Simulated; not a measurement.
# Run report: B2H4S2, molecular dynamics (part 2 of 2)

The same run, continued: B2H4S2, SMILES BSBS; UKS revPBE-d4/6-31G*. The geometry comes from this level: PBE0-D4/def2-TZVP.

Geometry of the input (Å):
```
B  -0.3461  1.7619  -0.7114
S  -0.3025  0.9143  0.8577
B  0.1584  -0.7758  0.3821
S  0.3163  -1.9819  1.6818
H  -0.1002  1.1827  -1.7221
H  -0.6307  2.9190  -0.6838
H  0.3461  -1.0585  -0.7570
H  0.6507  -3.0188  0.8968
```

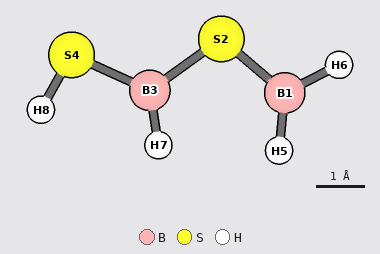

Figure 1. The geometry at step 29 of the log (ball-and-stick view, seen on its broad side; atoms are numbered from 1 in the order of the input).

## Trajectory as extended XYZ, continued
```
8
Properties=species:S:1:pos:R:3:forces:R:3 step=6 time_fs=12.0 energy=-23085.03624 temperature=208.5
B    -0.3195    1.7328   -0.6993   -0.3115   0.9045  -0.7418
S    -0.3083    0.9296    0.8620    0.1092  -0.8141   0.6417
B     0.1365   -0.7729    0.3326   -0.0379  -0.4094   0.9880
S     0.3234   -1.9855    1.6893   -0.0755   0.6286  -0.1327
H     0.0528    1.2178   -1.7187   -0.0389  -0.0054   0.0313
H    -0.7652    2.8501   -0.6254    0.1559   0.0887  -0.2986
H     0.2283   -1.1214   -0.8007    0.1080   0.0887  -0.2266
H     0.6611   -3.0145    0.9018    0.0908  -0.4816  -0.2613
8
Properties=species:S:1:pos:R:3:forces:R:3 step=8 time_fs=16.0 energy=-23084.97897 temperature=160.0
B    -0.3212    1.7537   -0.7200    0.5377  -1.2820  -0.1848
S    -0.3096    0.9281    0.8717    0.0703  -0.5235  -0.0901
B     0.1295   -0.7869    0.3356   -0.0070  -0.2167  -0.1684
S     0.3257   -1.9835    1.6901    0.3397  -0.8089  -1.0173
H     0.1004    1.2279   -1.7153   -0.0818  -0.0387   0.0388
H    -0.7482    2.8061   -0.6912   -0.5806   1.7917  -0.1120
H     0.2124   -1.1030   -0.8572    0.0440   0.2295   0.8367
H     0.6714   -3.0864    0.8762   -0.3223   0.8484   0.6972
8
Properties=species:S:1:pos:R:3:forces:R:3 step=10 time_fs=20.0 energy=-23084.98985 temperature=173.0
B    -0.3179    1.7628   -0.7432   -0.6518   1.6165   0.5002
S    -0.3105    0.9240    0.8811   -0.0130  -0.1586  -0.6784
B     0.1224   -0.8033    0.3386   -0.1117   0.5737   0.8353
S     0.3294   -1.9847    1.6866   -0.0551   0.2887   0.0922
H     0.1370    1.2308   -1.7097   -0.0500  -0.1212  -0.1681
H    -0.7929    2.9683   -0.7735    0.6812  -1.5836   0.0674
H     0.2048   -1.0561   -0.8108    0.1306  -0.2339  -0.3860
H     0.6407   -3.0546    0.9376    0.0699  -0.3816  -0.2626
8
Properties=species:S:1:pos:R:3:forces:R:3 step=12 time_fs=24.0 energy=-23085.03278 temperature=207.4
B    -0.3220    1.7907   -0.7603    0.1884  -0.2353   0.3726
S    -0.3115    0.9192    0.8872   -0.1028   0.2112  -1.0299
B     0.1138   -0.8121    0.3518   -0.0431   0.8144   0.2782
S     0.3330   -1.9847    1.6834   -0.1114   0.2679   0.5475
H     0.1622    1.2195   -1.7210   -0.2787   0.1171   0.2615
H    -0.7503    2.9310   -0.8457    0.1501  -0.4110   0.2323
H     0.2159   -1.0399   -0.8077    0.0795  -0.2636  -0.2279
H     0.6177   -3.0736    0.9650    0.1181  -0.5006  -0.4343
8
Properties=species:S:1:pos:R:3:forces:R:3 step=15 time_fs=30.0 energy=-23084.99423 temperature=162.2
B    -0.3177    1.8088   -0.7717   -0.0224  -0.2770   1.0920
S    -0.3141    0.9144    0.8871   -0.2037   0.6675  -1.0592
B     0.1010   -0.8056    0.3714    0.2093   0.4059  -0.7297
S     0.3380   -1.9855    1.6820    0.1212  -1.0056   0.1149
H     0.1343    1.2191   -1.6895    0.0782  -0.2964  -0.4358
H    -0.7137    2.9484   -0.8991    0.0527  -0.2547   0.3849
H     0.2445   -1.0733   -0.8040   -0.0873  -0.0028   0.3555
H     0.5938   -3.1424    0.9438   -0.1481   0.7630   0.2773
8
Properties=species:S:1:pos:R:3:forces:R:3 step=17 time_fs=34.0 energy=-23084.91797 temperature=94.2
B    -0.3097    1.8036   -0.7622   -0.3393   0.7723   0.3282
S    -0.3169    0.9149    0.8806   -0.1978   0.7525  -0.8262
B     0.0957   -0.7930    0.3727    0.1815   0.1877   0.5886
S     0.3419   -1.9913    1.6821   -0.3084   0.9446   1.2019
H     0.1116    1.1856   -1.7135   -0.1557   0.1509   0.0905
H    -0.7206    3.0259   -0.8753    0.5688  -1.6449   0.4069
H     0.2508   -1.1018   -0.7391    0.0119  -0.1501  -0.8963
H     0.5539   -3.0701    0.9672    0.2391  -1.0130  -0.8935
8
Properties=species:S:1:pos:R:3:forces:R:3 step=19 time_fs=38.0 energy=-23085.02800 temperature=213.3
B    -0.3055    1.8060   -0.7475    0.6201  -2.2773   0.0004
S    -0.3207    0.9191    0.8702   -0.1504   0.6751  -0.4463
B     0.0933   -0.7787    0.3791    0.3980  -0.6305  -0.5829
S     0.3447   -1.9941    1.6869   -0.0437  -0.4282  -0.0424
H     0.0681    1.1715   -1.7277   -0.2041   0.3514   0.3830
H    -0.6545    2.8943   -0.7926   -0.4084   1.5082   0.0794
H     0.2542   -1.1437   -0.7749   -0.1780   0.3415   0.3835
H     0.5405   -3.1029    0.8880   -0.0334   0.4598   0.2254
8
Properties=species:S:1:pos:R:3:forces:R:3 step=21 time_fs=42.0 energy=-23085.07635 temperature=268.4
B    -0.2949    1.7826   -0.7318   -0.3699   0.3707   0.6927
S    -0.3252    0.9263    0.8577   -0.0469   0.2415   0.1278
B     0.0963   -0.7725    0.3790    0.2795  -0.7174  -0.2464
S     0.3472   -1.9984    1.6918    0.0000  -0.5935  -0.6179
H    -0.0008    1.2001   -1.7007    0.2141  -0.3305  -0.7253
H    -0.6311    2.9346   -0.6933    0.0937   0.0650  -0.0905
H     0.2338   -1.1401   -0.7705   -0.1138   0.2922   0.2674
H     0.5262   -3.0862    0.8305   -0.0567   0.6720   0.5921
8
Properties=species:S:1:pos:R:3:forces:R:3 step=23 time_fs=46.0 energy=-23084.95615 temperature=140.8
B    -0.2877    1.7605   -0.7089   -0.5824   2.0164  -0.7527
S    -0.3300    0.9346    0.8458    0.0705  -0.3998   0.8651
B     0.1030   -0.7758    0.3767   -0.0433  -0.1451   1.0533
S     0.3495   -2.0047    1.6945   -0.2496   1.1634   0.4803
H    -0.0465    1.1960   -1.7552   -0.0080   0.1875   0.2437
H    -0.6031    3.0097   -0.6100    0.4945  -1.5217  -0.3570
H     0.1975   -1.0976   -0.7400    0.0791  -0.1875  -0.8220
H     0.5070   -2.9910    0.8431    0.2392  -1.1132  -0.7107
8
Properties=species:S:1:pos:R:3:forces:R:3 step=25 time_fs=50.0 energy=-23084.98656 temperature=157.7
B    -0.2882    1.7640   -0.6960    0.1474  -0.5361  -1.7536
S    -0.3344    0.9411    0.8381    0.1548  -0.8741   1.3332
B     0.1093   -0.7820    0.3859   -0.1886  -0.1262  -0.3545
S     0.3509   -2.0069    1.6983    0.0158  -0.1756  -0.6885
H    -0.0899    1.2133   -1.7823   -0.0452   0.2762   0.6685
H    -0.5094    2.8923   -0.5774   -0.1886   1.3107  -0.1985
H     0.1705   -1.0738   -0.7996    0.0687   0.0113   0.5487
H     0.5170   -3.0211    0.7842    0.0356   0.1139   0.4446
8
Properties=species:S:1:pos:R:3:forces:R:3 step=27 time_fs=54.0 energy=-23084.98397 temperature=155.7
B    -0.2879    1.7642   -0.7049   -0.1577   1.1282   0.1069
S    -0.3381    0.9435    0.8366    0.1912  -0.8952   1.2455
B     0.1129   -0.7895    0.3918   -0.3736   0.1990  -0.3721
S     0.3523   -2.0094    1.6993    0.1329  -0.6443  -0.9519
H    -0.1366    1.2604   -1.7328    0.2183  -0.6546  -1.0258
H    -0.4340    2.9362   -0.5764   -0.0940   0.4495  -0.2109
H     0.1551   -1.0530   -0.7947    0.1307  -0.1234   0.4304
H     0.5350   -3.0496    0.7782   -0.0479   0.5408   0.7778
8
Properties=species:S:1:pos:R:3:forces:R:3 step=29 time_fs=58.0 energy=-23084.96435 temperature=148.7
B    -0.2887    1.7771   -0.7165   -0.0025   1.9549  -0.6990
S    -0.3408    0.9417    0.8410    0.1911  -0.5810   0.7940
B     0.1112   -0.7942    0.3939   -0.4353   0.4839   0.7204
S     0.3541   -2.0143    1.6964   -0.1724   0.9934   0.6425
H    -0.1571    1.2313   -1.7948   -0.0014   0.0708   0.3435
H    -0.3776    3.0575   -0.6062    0.0095  -1.5400  -0.2765
H     0.1596   -1.0534   -0.7404    0.1741  -0.3781  -0.8245
H     0.5499   -3.0187    0.8700    0.2369  -1.0039  -0.7004
8
Properties=species:S:1:pos:R:3:forces:R:3 step=31 time_fs=62.0 energy=-23085.05922 temperature=247.7
B    -0.2896    1.8149   -0.7365    0.2768  -1.3506  -0.8200
S    -0.3427    0.9372    0.8491    0.1593  -0.0527   0.0802
B     0.1037   -0.7930    0.4027   -0.2162  -0.0565  -0.8196
S     0.3554   -2.0157    1.6956    0.0449  -0.1932   0.0556
H    -0.1751    1.2053   -1.8210   -0.0770   0.4264   0.9001
H    -0.3223    2.9828   -0.6749   -0.1767   0.8160   0.0320
H     0.1884   -1.1015   -0.7753    0.0249   0.1072   0.4637
H     0.5931   -3.0997    0.8889   -0.0360   0.3033   0.1082
8
Properties=species:S:1:pos:R:3:forces:R:3 step=33 time_fs=66.0 energy=-23085.00137 temperature=180.6
B    -0.2871    1.8368   -0.7655    0.0768  -0.5232   1.6541
S    -0.3438    0.9324    0.8576    0.1269   0.4147  -0.4987
B     0.0930   -0.7922    0.4018   -0.0064  -0.2793  -0.7602
S     0.3568   -2.0175    1.6953    0.1314  -0.6625  -0.1236
H    -0.2019    1.2274   -1.7385    0.1101  -0.7172  -1.1249
H    -0.2912    3.0133   -0.7409   -0.1659   0.6019   0.1557
H     0.2218   -1.1378   -0.7585   -0.0710   0.2479   0.3254
H     0.6334   -3.1492    0.9122   -0.2019   0.9177   0.3722
8
Properties=species:S:1:pos:R:3:forces:R:3 step=35 time_fs=70.0 energy=-23084.92002 temperature=88.6
B    -0.2831    1.8494   -0.7757    0.0811   0.3693   0.5981
S    -0.3442    0.9295    0.8639    0.1147   0.6062  -0.8074
B     0.0820   -0.7948    0.3917    0.0337  -0.0399   0.6381
S     0.3586   -2.0217    1.6950   -0.3914   1.1981   1.0588
H    -0.2162    1.1706   -1.7797    0.0251   0.2685   0.1766
H    -0.2856    3.1280   -0.7833   -0.1111  -1.5513   0.1654
H     0.2468   -1.1422   -0.7079    0.0138  -0.0486  -0.9442
H     0.6496   -3.0849    0.9752    0.2340  -0.8023  -0.8854
8
Properties=species:S:1:pos:R:3:forces:R:3 step=38 time_fs=76.0 energy=-23084.93244 temperature=105.0
B    -0.2755    1.8631   -0.7767   -0.0533  -2.8345   0.6868
S    -0.3439    0.9306    0.8658    0.1191   0.5436  -0.9409
B     0.0683   -0.8021    0.3839    0.3870  -0.2153  -0.6899
S     0.3587   -2.0204    1.7014    0.1122  -0.5446  -0.5712
H    -0.2282    1.1759   -1.7712    0.0921   0.1795   0.1182
H    -0.3079    3.0012   -0.7975   -0.0962   1.6963   0.2098
H     0.2707   -1.1324   -0.7892   -0.2599   0.2979   0.6853
H     0.7126   -3.1158    0.8924   -0.3010   0.8770   0.5020
8
Properties=species:S:1:pos:R:3:forces:R:3 step=40 time_fs=80.0 energy=-23085.00779 temperature=189.1
B    -0.2712    1.8367   -0.7663   -0.3188   0.8954   1.8905
S    -0.3430    0.9346    0.8615    0.1363   0.1988  -0.7549
B     0.0650   -0.8101    0.3710    0.1528   0.3943   0.6166
S     0.3586   -2.0205    1.7042   -0.0866   0.1647  -0.4606
H    -0.2211    1.2245   -1.7324    0.2001  -0.8195  -1.2980
H    -0.3383    3.0710   -0.7673    0.0382  -0.7638   0.1845
H     0.2465   -1.0814   -0.7687   -0.0457  -0.1558  -0.3082
H     0.7211   -3.0435    0.8742   -0.0762   0.0859   0.1300
8
Properties=species:S:1:pos:R:3:forces:R:3 step=42 time_fs=84.0 energy=-23084.98812 temperature=173.8
B    -0.2710    1.8167   -0.7346   -0.1648   0.0831  -1.0438
S    -0.3414    0.9396    0.8537    0.1163  -0.2500  -0.2078
B     0.0641   -0.8129    0.3659    0.0502   0.5711   0.7741
S     0.3580   -2.0194    1.7052   -0.4035   1.1333   0.1054
H    -0.1873    1.1834   -1.8339    0.0172   0.6462   1.2042
H    -0.3644    3.0589   -0.7100    0.0761  -0.9212   0.0481
H     0.2135   -1.0505   -0.7850    0.0167  -0.2857  -0.2796
H     0.7222   -2.9679    0.8657    0.2918  -0.9768  -0.6006
8
Properties=species:S:1:pos:R:3:forces:R:3 step=44 time_fs=88.0 energy=-23084.99953 temperature=185.8
B    -0.2730    1.7968   -0.7147    0.0653  -1.2257  -0.9270
S    -0.3393    0.9433    0.8450    0.0741  -0.6791   0.4642
B     0.0640   -0.8080    0.3705    0.0815   0.2694  -0.3572
S     0.3560   -2.0140    1.7058    0.2462  -0.4270  -1.2620
H    -0.1491    1.2205   -1.7855    0.0274   0.1345   0.4527
H    -0.3820    2.9382   -0.6441   -0.1399   1.4679   0.0133
H     0.1821   -1.0598   -0.8325   -0.0450  -0.0523   0.8238
H     0.7541   -3.0062    0.7961   -0.3095   0.5123   0.7923
8
Properties=species:S:1:pos:R:3:forces:R:3 step=46 time_fs=92.0 energy=-23084.98223 temperature=162.5
B    -0.2751    1.7669   -0.7045   -0.3277   2.1778   0.9037
S    -0.3368    0.9439    0.8384    0.0015  -0.9498   1.0828
B     0.0649   -0.7990    0.3723   -0.0424   0.1759   0.6031
S     0.3548   -2.0099    1.7010    0.0870   0.0762  -0.6583
H    -0.1008    1.2625   -1.7010    0.3051  -0.9632  -1.7150
H    -0.4151    2.9762   -0.5798    0.0167  -0.3680  -0.2690
H     0.1459   -1.0811   -0.7780    0.0885  -0.1784  -0.2395
H     0.7476   -2.9884    0.8263   -0.1287   0.0295   0.2923
8
Properties=species:S:1:pos:R:3:forces:R:3 step=48 time_fs=96.0 energy=-23084.94476 temperature=120.7
B    -0.2803    1.7618   -0.6892    0.3083   1.1857  -2.2116
S    -0.3343    0.9399    0.8370   -0.0830  -0.9152   1.4699
B     0.0654   -0.7878    0.3816   -0.0003  -0.2949   0.4370
S     0.3538   -2.0051    1.6934   -0.2841   1.0943   0.6310
H    -0.0215    1.1987   -1.7975   -0.3442   0.5997   1.1855
H    -0.4478    2.9836   -0.5544    0.0596  -0.7023  -0.4093
H     0.1217   -1.1274   -0.7507    0.0957  -0.0215  -0.3870
H     0.7262   -2.9786    0.8899    0.2479  -0.9459  -0.7155
8
Properties=species:S:1:pos:R:3:forces:R:3 step=50 time_fs=100.0 energy=-23084.99717 temperature=179.9
B    -0.2814    1.7723   -0.7013    0.4878  -0.7027  -1.2964
S    -0.3322    0.9317    0.8425   -0.1333  -0.3634   1.0734
B     0.0659   -0.7810    0.3958    0.0900  -0.8859  -0.9774
S     0.3520   -1.9962    1.6879    0.3409  -0.6949  -0.1654
H     0.0134    1.2065   -1.7523   -0.2469   0.3049   0.5189
H    -0.4755    2.9101   -0.5875   -0.2256   1.1485  -0.1907
H     0.1118   -1.1731   -0.7706    0.0399   0.4384   0.5784
H     0.7284   -3.0742    0.8757   -0.3527   0.7551   0.4591
```

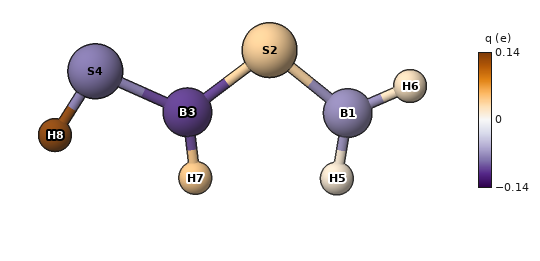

Figure 2. Mulliken charges, as the colour of each atom (ball-and-stick view, seen at a tilt; atoms are numbered from 1 in the order of the input). By element: B −0.10 to −0.07, S −0.08 to +0.04 and H +0.02 to +0.13 e.

## Summary

| quantity | value |
| --- | --- |
| outcome | finished |
| mean temperature over the second half | 159 K |
| trajectory | 50 steps, 100 fs |
| ensemble | nve |
| temperature in the input | 300 K |
| time step | 2 fs |
| potential energy (last step) | −23084.9972 eV |
| mean-field energy (last step) | −23084.4691 eV |
| dispersion energy (last step) | −0.5281 eV |
| SCF solution under orbital rotations (last step) | stable |
| largest force (length of the vector) (last step) | 1.553 eV/Å |
| dipole moment (last step) | 1.48 D |
| wall time | 76 s (CPU time 2.4 min) |
| peak memory | 0.38 GiB |

So short a trajectory is not equilibrated.

Hardware used: 2 threads of Intel Xeon Platinum 8124M. The host was shared with other jobs. The program was a development build.
